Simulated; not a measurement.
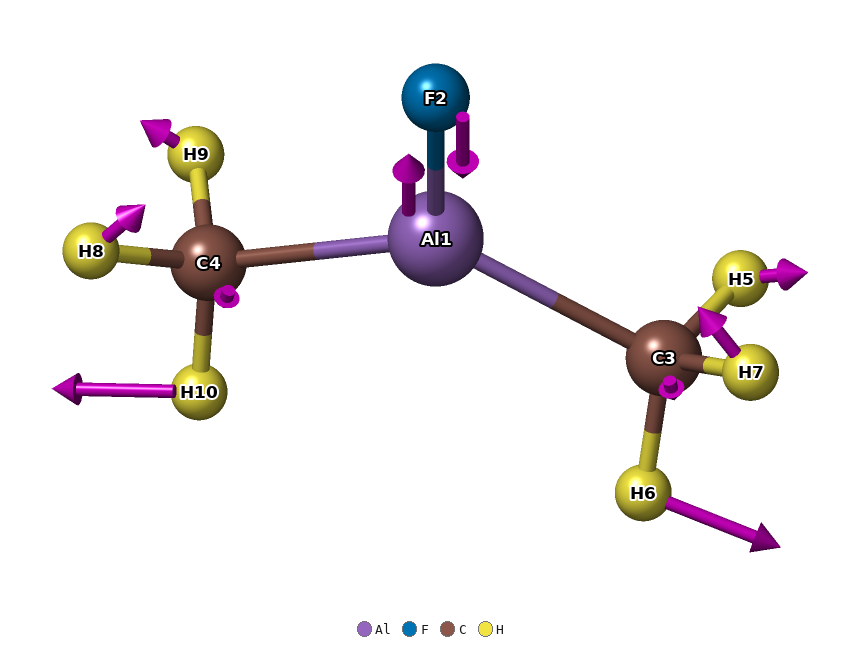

The arrows show one normal mode. Harmonic vibrations computed with RKS PBE0-D4/def2-TZVP at a stationary point of the same level. It is a saddle point of order 1.

Q: Estimate its harmonic wavenumber.

A: 852 cm⁻¹; it is mode 12 of 24 counted from the lowest.

Cost: the PBE0-D4/def2-TZVP vibrational analysis behind this (10 atoms in its input) took 42 s of wall time on 8 threads of Arm Neoverse V1. The host was shared, and the program was a development build.
